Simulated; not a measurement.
**Run report: SiH5F, molecular dynamics (part 1 of 3)**

SiH5F, computed with RKS PBE0-D4/def2-TZVP.

It belongs to a series of runs on one base structure; here: dynamics from the highest image of the converged band. Figures and captions count atoms from 1; the log counts them from 0 in places.

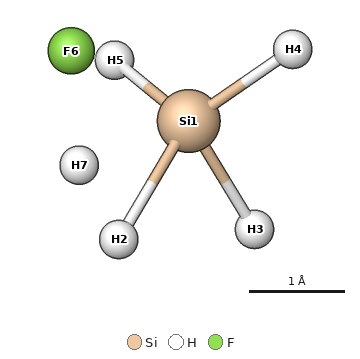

*The structure as given in the input (ball-and-stick view, seen at a tilt; atoms are numbered from 1 in the order of the input).*

Key numbers:

- outcome: finished
- mean temperature over the second half: 2866 K
- trajectory: 200 steps, 100 fs
- ensemble: nve
- temperature in the input: 300.0 K
- time step: 0.5 fs
- potential energy (last step): −10671.2072 eV
- mean-field energy (last step): −10671.1668 eV
- largest force (length of the vector) (last step): 4.381 eV/Å
- hardware: 2 threads of Arm Neoverse V1, 24 GiB of memory available, shared host
- wall time: 3.1 min (CPU time 5.9 min)
- peak memory: 0.14 GiB

Remarks:

So short a trajectory is not equilibrated.

Input file:
```yaml
crystal:
  periodic: [false, false, false]
  atoms:
    - { symbol: Si, position_ang: [-0.180891, 0.00034, -0.034982] }
    - { symbol: H, position_ang: [0.028375, -0.001677, 1.649504] }
    - { symbol: H, position_ang: [1.316312, -0.000732, -0.036753] }
    - { symbol: H, position_ang: [-0.541237, 1.275428, -0.686906] }
    - { symbol: H, position_ang: [-0.54299, -1.272546, -0.690243] }
    - { symbol: F, position_ang: [-1.903181, 0.000225, 0.854799] }
    - { symbol: H, position_ang: [-0.942089, -0.001037, 1.584982] }
basis:
  gaussian: { orbitals: def2-TZVP }
hamiltonian:
  xc: pbe0
  dispersion: d4
md:
  timestep: 0.5
  n_steps: 200
  ensemble: nve
  temperature: 300.0
  initial_velocities: maxwell_boltzmann
  seed: 8417
```

Launched with:
```bash
dft run input.yaml --threads 2 --pin off --max-ram 3072MiB --backend cpu --events-out ev --progress --plain --runs-dir out
```

What the program printed:
```
Engine: dft, aarch64-unknown-linux-gnu
Functional definition: PBE0
  parameter a = 0.25
  parameter kappa = 0.804
  parameter beta = 0.06672455060314922
  exchange = (1 - a)*pbe_x(kappa = kappa, mu = beta*pi^2/3) + a*exact_x
  correlation = pbe_c(beta = beta)
644 factors; their error is unknown
mean field evaluation 1: about -10668.2764 eV, gradient 2.9e1 eV
mean field evaluation 2: about -10665.8255 eV, gradient 5.2e1 eV
mean field evaluation 4: about -10669.5412 eV, gradient 8.0e-1 eV
mean field evaluation 8: about -10669.5903 eV, gradient 1.6e-1 eV
mean field -10669.59032148 eV, -392.1002122061 hartree, gradient 1.9e-5 eV, S^2 0.000000; 0 other end points of the search recorded, 0 dependent functions left out
the calculation of the forces begins
reference -10669.59034820 eV, -392.1002131881 hartree; 14, 14 occupied and 84, 84 virtual orbitals, 644 factors
md step     0: t =     0.00 fs  T =   300.0 K  F+E_penalty+E_count = -10669.65164395 eV  E_kin = 0.193890 eV  conserved = -10669.45775395 eV  (23 SCF iters)
these checks for a lower state are left out or cut short: starts, cluster_reference, orbital_swaps, neighbouring_geometries, increment
644 factors; their error is unknown
mean field evaluation 16: about -10669.5361 eV, gradient 8.6e-1 eV
mean field -10669.58567426 eV, -392.1000414241 hartree, gradient 1.5e-5 eV, S^2 0.000000; 0 other end points of the search recorded, 0 dependent functions left out
the calculation of the forces begins
reference -10669.58570102 eV, -392.1000424074 hartree; 14, 14 occupied and 84, 84 virtual orbitals, 644 factors
md step     1: t =     0.50 fs  T =   292.9 K  F+E_penalty+E_count = -10669.64694191 eV  E_kin = 0.189270 eV  conserved = -10669.45767149 eV  (27 SCF iters)
[... from here on the SCF iterations and repeated set-up lines of each step are left out, up to the last step ...]
md step     2: t =     1.00 fs  T =   272.1 K  F+E_penalty+E_count = -10669.63338852 eV  E_kin = 0.175866 eV  conserved = -10669.45752206 eV  (27 SCF iters)
md step     3: t =     1.50 fs  T =   241.2 K  F+E_penalty+E_count = -10669.61320985 eV  E_kin = 0.155878 eV  conserved = -10669.45733217 eV  (27 SCF iters)
md step     4: t =     2.00 fs  T =   204.5 K  F+E_penalty+E_count = -10669.58930868 eV  E_kin = 0.132179 eV  conserved = -10669.45712944 eV  (26 SCF iters)
md step     5: t =     2.50 fs  T =   166.9 K  F+E_penalty+E_count = -10669.56482875 eV  E_kin = 0.107890 eV  conserved = -10669.45693898 eV  (26 SCF iters)
md step     6: t =     3.00 fs  T =   133.0 K  F+E_penalty+E_count = -10669.54274888 eV  E_kin = 0.085967 eV  conserved = -10669.45678181 eV  (28 SCF iters)
md step     7: t =     3.50 fs  T =   106.6 K  F+E_penalty+E_count = -10669.52554265 eV  E_kin = 0.068870 eV  conserved = -10669.45667284 eV  (28 SCF iters)
md step     8: t =     4.00 fs  T =    90.2 K  F+E_penalty+E_count = -10669.51493517 eV  E_kin = 0.058315 eV  conserved = -10669.45661971 eV  (28 SCF iters)
md step     9: t =     4.50 fs  T =    85.3 K  F+E_penalty+E_count = -10669.51177493 eV  E_kin = 0.055152 eV  conserved = -10669.45662285 eV  (27 SCF iters)
md step    10: t =     5.00 fs  T =    91.8 K  F+E_penalty+E_count = -10669.51602138 eV  E_kin = 0.059345 eV  conserved = -10669.45667670 eV  (27 SCF iters)
md step    11: t =     5.50 fs  T =   108.4 K  F+E_penalty+E_count = -10669.52683043 eV  E_kin = 0.070059 eV  conserved = -10669.45677163 eV  (27 SCF iters)
md step    12: t =     6.00 fs  T =   132.8 K  F+E_penalty+E_count = -10669.54270920 eV  E_kin = 0.085813 eV  conserved = -10669.45689608 eV  (26 SCF iters)
md step    13: t =     6.50 fs  T =   162.0 K  F+E_penalty+E_count = -10669.56171031 eV  E_kin = 0.104673 eV  conserved = -10669.45703697 eV  (26 SCF iters)
md step    14: t =     7.00 fs  T =   192.6 K  F+E_penalty+E_count = -10669.58165113 eV  E_kin = 0.124471 eV  conserved = -10669.45717983 eV  (26 SCF iters)
md step    15: t =     7.50 fs  T =   221.3 K  F+E_penalty+E_count = -10669.60035764 eV  E_kin = 0.143050 eV  conserved = -10669.45730772 eV  (26 SCF iters)
md step    16: t =     8.00 fs  T =   245.3 K  F+E_penalty+E_count = -10669.61594186 eV  E_kin = 0.158541 eV  conserved = -10669.45740086 eV  (26 SCF iters)
md step    17: t =     8.50 fs  T =   262.5 K  F+E_penalty+E_count = -10669.62711228 eV  E_kin = 0.169674 eV  conserved = -10669.45743874 eV  (24 SCF iters)
md step    18: t =     9.00 fs  T =   272.4 K  F+E_penalty+E_count = -10669.63348377 eV  E_kin = 0.176079 eV  conserved = -10669.45740469 eV  (27 SCF iters)
md step    19: t =     9.50 fs  T =   276.2 K  F+E_penalty+E_count = -10669.63581384 eV  E_kin = 0.178521 eV  conserved = -10669.45729311 eV  (27 SCF iters)
md step    20: t =    10.00 fs  T =   276.9 K  F+E_penalty+E_count = -10669.63605843 eV  E_kin = 0.178942 eV  conserved = -10669.45711654 eV  (27 SCF iters)
md step    21: t =    10.50 fs  T =   278.9 K  F+E_penalty+E_count = -10669.63714798 eV  E_kin = 0.180240 eV  conserved = -10669.45690764 eV  (27 SCF iters)
md step    22: t =    11.00 fs  T =   287.4 K  F+E_penalty+E_count = -10669.64246008 eV  E_kin = 0.185746 eV  conserved = -10669.45671361 eV  (27 SCF iters)
md step    23: t =    11.50 fs  T =   307.1 K  F+E_penalty+E_count = -10669.65508660 eV  E_kin = 0.198505 eV  conserved = -10669.45658201 eV  (27 SCF iters)
md step    24: t =    12.00 fs  T =   341.3 K  F+E_penalty+E_count = -10669.67710847 eV  E_kin = 0.220564 eV  conserved = -10669.45654494 eV  (26 SCF iters)
md step    25: t =    12.50 fs  T =   390.7 K  F+E_penalty+E_count = -10669.70911725 eV  E_kin = 0.252509 eV  conserved = -10669.45660780 eV  (26 SCF iters)
md step    26: t =    13.00 fs  T =   454.0 K  F+E_penalty+E_count = -10669.75014435 eV  E_kin = 0.293395 eV  conserved = -10669.45674896 eV  (26 SCF iters)
md step    27: t =    13.50 fs  T =   527.7 K  F+E_penalty+E_count = -10669.79800485 eV  E_kin = 0.341077 eV  conserved = -10669.45692833 eV  (26 SCF iters, 3 dispersion substeps)
md step    28: t =    14.00 fs  T =   607.8 K  F+E_penalty+E_count = -10669.84991726 eV  E_kin = 0.392815 eV  conserved = -10669.45710235 eV  (27 SCF iters, 3 dispersion substeps)
md step    29: t =    14.50 fs  T =   690.0 K  F+E_penalty+E_count = -10669.90317145 eV  E_kin = 0.445933 eV  conserved = -10669.45723847 eV  (26 SCF iters, 3 dispersion substeps)
md step    30: t =    15.00 fs  T =   771.0 K  F+E_penalty+E_count = -10669.95563215 eV  E_kin = 0.498309 eV  conserved = -10669.45732295 eV  (26 SCF iters, 3 dispersion substeps)
md step    31: t =    15.50 fs  T =   848.8 K  F+E_penalty+E_count = -10670.00596577 eV  E_kin = 0.548607 eV  conserved = -10669.45735852 eV  (27 SCF iters, 3 dispersion substeps)
md step    32: t =    16.00 fs  T =   922.6 K  F+E_penalty+E_count = -10670.05362074 eV  E_kin = 0.596266 eV  conserved = -10669.45735511 eV  (27 SCF iters, 3 dispersion substeps)
md step    33: t =    16.50 fs  T =   992.4 K  F+E_penalty+E_count = -10670.09870294 eV  E_kin = 0.641386 eV  conserved = -10669.45731722 eV  (26 SCF iters, 3 dispersion substeps)
md step    34: t =    17.00 fs  T =  1059.4 K  F+E_penalty+E_count = -10670.14192545 eV  E_kin = 0.684689 eV  conserved = -10669.45723684 eV  (26 SCF iters, 3 dispersion substeps)
md step    35: t =    17.50 fs  T =  1125.8 K  F+E_penalty+E_count = -10670.18472355 eV  E_kin = 0.727622 eV  conserved = -10669.45710143 eV  (26 SCF iters, 3 dispersion substeps)
md step    36: t =    18.00 fs  T =  1195.3 K  F+E_penalty+E_count = -10670.22940882 eV  E_kin = 0.772492 eV  conserved = -10669.45691656 eV  (24 SCF iters, 3 dispersion substeps)
md step    37: t =    18.50 fs  T =  1272.3 K  F+E_penalty+E_count = -10670.27901892 eV  E_kin = 0.822290 eV  conserved = -10669.45672875 eV  (27 SCF iters, 3 dispersion substeps)
md step    38: t =    19.00 fs  T =  1361.5 K  F+E_penalty+E_count = -10670.33655539 eV  E_kin = 0.879939 eV  conserved = -10669.45661643 eV  (25 SCF iters, 3 dispersion substeps)
md step    39: t =    19.50 fs  T =  1465.5 K  F+E_penalty+E_count = -10670.40378488 eV  E_kin = 0.947147 eV  conserved = -10669.45663777 eV  (25 SCF iters, 3 dispersion substeps)
md step    40: t =    20.00 fs  T =  1583.8 K  F+E_penalty+E_count = -10670.48038915 eV  E_kin = 1.023611 eV  conserved = -10669.45677847 eV  (25 SCF iters, 3 dispersion substeps)
md step    41: t =    20.50 fs  T =  1713.2 K  F+E_penalty+E_count = -10670.56421798 eV  E_kin = 1.107259 eV  conserved = -10669.45695868 eV  (25 SCF iters, 3 dispersion substeps)
md step    42: t =    21.00 fs  T =  1849.6 K  F+E_penalty+E_count = -10670.65251852 eV  E_kin = 1.195422 eV  conserved = -10669.45709680 eV  (25 SCF iters, 3 dispersion substeps)
md step    43: t =    21.50 fs  T =  1989.8 K  F+E_penalty+E_count = -10670.74319132 eV  E_kin = 1.286027 eV  conserved = -10669.45716481 eV  (25 SCF iters, 3 dispersion substeps)
md step    44: t =    22.00 fs  T =  2132.2 K  F+E_penalty+E_count = -10670.83523525 eV  E_kin = 1.378042 eV  conserved = -10669.45719345 eV  (25 SCF iters, 3 dispersion substeps)
md step    45: t =    22.50 fs  T =  2276.1 K  F+E_penalty+E_count = -10670.92828774 eV  E_kin = 1.471048 eV  conserved = -10669.45723994 eV  (25 SCF iters, 3 dispersion substeps)
md step    46: t =    23.00 fs  T =  2420.5 K  F+E_penalty+E_count = -10671.02174278 eV  E_kin = 1.564392 eV  conserved = -10669.45735079 eV  (26 SCF iters, 3 dispersion substeps)
md step    47: t =    23.50 fs  T =  2563.0 K  F+E_penalty+E_count = -10671.11402298 eV  E_kin = 1.656484 eV  conserved = -10669.45753861 eV  (25 SCF iters, 3 dispersion substeps)
md step    48: t =    24.00 fs  T =  2699.4 K  F+E_penalty+E_count = -10671.20238430 eV  E_kin = 1.744612 eV  conserved = -10669.45777243 eV  (25 SCF iters, 3 dispersion substeps)
md step    49: t =    24.50 fs  T =  2824.4 K  F+E_penalty+E_count = -10671.28340885 eV  E_kin = 1.825429 eV  conserved = -10669.45798023 eV  (25 SCF iters, 3 dispersion substeps)
md step    50: t =    25.00 fs  T =  2933.7 K  F+E_penalty+E_count = -10671.35412469 eV  E_kin = 1.896052 eV  conserved = -10669.45807237 eV  (25 SCF iters, 3 dispersion substeps)
md step    51: t =    25.50 fs  T =  3025.5 K  F+E_penalty+E_count = -10671.41336280 eV  E_kin = 1.955370 eV  conserved = -10669.45799255 eV  (25 SCF iters, 3 dispersion substeps)
md step    52: t =    26.00 fs  T =  3102.0 K  F+E_penalty+E_count = -10671.46257231 eV  E_kin = 2.004799 eV  conserved = -10669.45777314 eV  (26 SCF iters, 3 dispersion substeps)
md step    53: t =    26.50 fs  T =  3168.4 K  F+E_penalty+E_count = -10671.50529041 eV  E_kin = 2.047746 eV  conserved = -10669.45754457 eV  (25 SCF iters, 3 dispersion substeps)
md step    54: t =    27.00 fs  T =  3230.3 K  F+E_penalty+E_count = -10671.54518832 eV  E_kin = 2.087727 eV  conserved = -10669.45746098 eV  (25 SCF iters, 3 dispersion substeps)
md step    55: t =    27.50 fs  T =  3289.8 K  F+E_penalty+E_count = -10671.58379479 eV  E_kin = 2.126201 eV  conserved = -10669.45759399 eV  (25 SCF iters, 3 dispersion substeps)
md step    56: t =    28.00 fs  T =  3344.5 K  F+E_penalty+E_count = -10671.61944198 eV  E_kin = 2.161551 eV  conserved = -10669.45789109 eV  (22 SCF iters, 3 dispersion substeps)
md step    57: t =    28.50 fs  T =  3388.2 K  F+E_penalty+E_count = -10671.64803328 eV  E_kin = 2.189802 eV  conserved = -10669.45823112 eV  (25 SCF iters, 3 dispersion substeps)
md step    58: t =    29.00 fs  T =  3413.8 K  F+E_penalty+E_count = -10671.66484725 eV  E_kin = 2.206342 eV  conserved = -10669.45850540 eV  (25 SCF iters, 3 dispersion substeps)
md step    59: t =    29.50 fs  T =  3415.6 K  F+E_penalty+E_count = -10671.66617301 eV  E_kin = 2.207515 eV  conserved = -10669.45865846 eV  (26 SCF iters, 3 dispersion substeps)
md step    60: t =    30.00 fs  T =  3390.8 K  F+E_penalty+E_count = -10671.65014109 eV  E_kin = 2.191457 eV  conserved = -10669.45868404 eV  (25 SCF iters, 3 dispersion substeps)
md step    61: t =    30.50 fs  T =  3339.3 K  F+E_penalty+E_count = -10671.61679626 eV  E_kin = 2.158194 eV  conserved = -10669.45860266 eV  (25 SCF iters, 3 dispersion substeps)
md step    62: t =    31.00 fs  T =  3263.7 K  F+E_penalty+E_count = -10671.56775999 eV  E_kin = 2.109320 eV  conserved = -10669.45844033 eV  (26 SCF iters, 3 dispersion substeps)
md step    63: t =    31.50 fs  T =  3168.2 K  F+E_penalty+E_count = -10671.50582557 eV  E_kin = 2.047613 eV  conserved = -10669.45821247 eV  (26 SCF iters, 3 dispersion substeps)
md step    64: t =    32.00 fs  T =  3058.7 K  F+E_penalty+E_count = -10671.43473420 eV  E_kin = 1.976817 eV  conserved = -10669.45791672 eV  (25 SCF iters, 3 dispersion substeps)
md step    65: t =    32.50 fs  T =  2942.4 K  F+E_penalty+E_count = -10671.35923208 eV  E_kin = 1.901691 eV  conserved = -10669.45754131 eV  (25 SCF iters, 3 dispersion substeps)
md step    66: t =    33.00 fs  T =  2828.7 K  F+E_penalty+E_count = -10671.28525675 eV  E_kin = 1.828162 eV  conserved = -10669.45709438 eV  (26 SCF iters, 3 dispersion substeps)
md step    67: t =    33.50 fs  T =  2728.1 K  F+E_penalty+E_count = -10671.21979416 eV  E_kin = 1.763156 eV  conserved = -10669.45663853 eV  (25 SCF iters, 3 dispersion substeps)
md step    68: t =    34.00 fs  T =  2651.4 K  F+E_penalty+E_count = -10671.16990104 eV  E_kin = 1.713610 eV  conserved = -10669.45629144 eV  (25 SCF iters, 3 dispersion substeps)
md step    69: t =    34.50 fs  T =  2606.8 K  F+E_penalty+E_count = -10671.14093004 eV  E_kin = 1.684766 eV  conserved = -10669.45616378 eV  (26 SCF iters, 3 dispersion substeps)
md step    70: t =    35.00 fs  T =  2597.3 K  F+E_penalty+E_count = -10671.13489486 eV  E_kin = 1.678619 eV  conserved = -10669.45627599 eV  (26 SCF iters, 3 dispersion substeps)
md step    71: t =    35.50 fs  T =  2620.5 K  F+E_penalty+E_count = -10671.15016765 eV  E_kin = 1.693625 eV  conserved = -10669.45654262 eV  (25 SCF iters, 3 dispersion substeps)
md step    72: t =    36.00 fs  T =  2670.4 K  F+E_penalty+E_count = -10671.18272844 eV  E_kin = 1.725885 eV  conserved = -10669.45684366 eV  (25 SCF iters, 3 dispersion substeps)
md step    73: t =    36.50 fs  T =  2740.0 K  F+E_penalty+E_count = -10671.22794598 eV  E_kin = 1.770841 eV  conserved = -10669.45710529 eV  (25 SCF iters, 3 dispersion substeps)
md step    74: t =    37.00 fs  T =  2822.8 K  F+E_penalty+E_count = -10671.28170324 eV  E_kin = 1.824382 eV  conserved = -10669.45732152 eV  (21 SCF iters, 3 dispersion substeps)
md step    75: t =    37.50 fs  T =  2913.5 K  F+E_penalty+E_count = -10671.34050682 eV  E_kin = 1.882982 eV  conserved = -10669.45752454 eV  (25 SCF iters, 3 dispersion substeps)
md step    76: t =    38.00 fs  T =  3006.7 K  F+E_penalty+E_count = -10671.40099658 eV  E_kin = 1.943251 eV  conserved = -10669.45774586 eV  (25 SCF iters, 3 dispersion substeps)
md step    77: t =    38.50 fs  T =  3096.8 K  F+E_penalty+E_count = -10671.45945381 eV  E_kin = 2.001462 eV  conserved = -10669.45799180 eV  (25 SCF iters, 3 dispersion substeps)
md step    78: t =    39.00 fs  T =  3177.3 K  F+E_penalty+E_count = -10671.51170574 eV  E_kin = 2.053471 eV  conserved = -10669.45823503 eV  (25 SCF iters, 3 dispersion substeps)
md step    79: t =    39.50 fs  T =  3241.8 K  F+E_penalty+E_count = -10671.55357667 eV  E_kin = 2.095160 eV  conserved = -10669.45841651 eV  (25 SCF iters, 3 dispersion substeps)
md step    80: t =    40.00 fs  T =  3285.4 K  F+E_penalty+E_count = -10671.58183875 eV  E_kin = 2.123376 eV  conserved = -10669.45846323 eV  (25 SCF iters, 3 dispersion substeps)
md step    81: t =    40.50 fs  T =  3306.6 K  F+E_penalty+E_count = -10671.59536031 eV  E_kin = 2.137033 eV  conserved = -10669.45832686 eV  (25 SCF iters, 3 dispersion substeps)
md step    82: t =    41.00 fs  T =  3307.8 K  F+E_penalty+E_count = -10671.59584270 eV  E_kin = 2.137813 eV  conserved = -10669.45802980 eV  (25 SCF iters, 3 dispersion substeps)
md step    83: t =    41.50 fs  T =  3295.3 K  F+E_penalty+E_count = -10671.58745579 eV  E_kin = 2.129776 eV  conserved = -10669.45768021 eV  (25 SCF iters, 3 dispersion substeps)
md step    84: t =    42.00 fs  T =  3276.8 K  F+E_penalty+E_count = -10671.57519956 eV  E_kin = 2.117782 eV  conserved = -10669.45741729 eV  (25 SCF iters, 3 dispersion substeps)
md step    85: t =    42.50 fs  T =  3257.8 K  F+E_penalty+E_count = -10671.56282869 eV  E_kin = 2.105511 eV  conserved = -10669.45731808 eV  (26 SCF iters, 3 dispersion substeps)
md step    86: t =    43.00 fs  T =  3240.5 K  F+E_penalty+E_count = -10671.55169847 eV  E_kin = 2.094345 eV  conserved = -10669.45735377 eV  (25 SCF iters, 3 dispersion substeps)
```
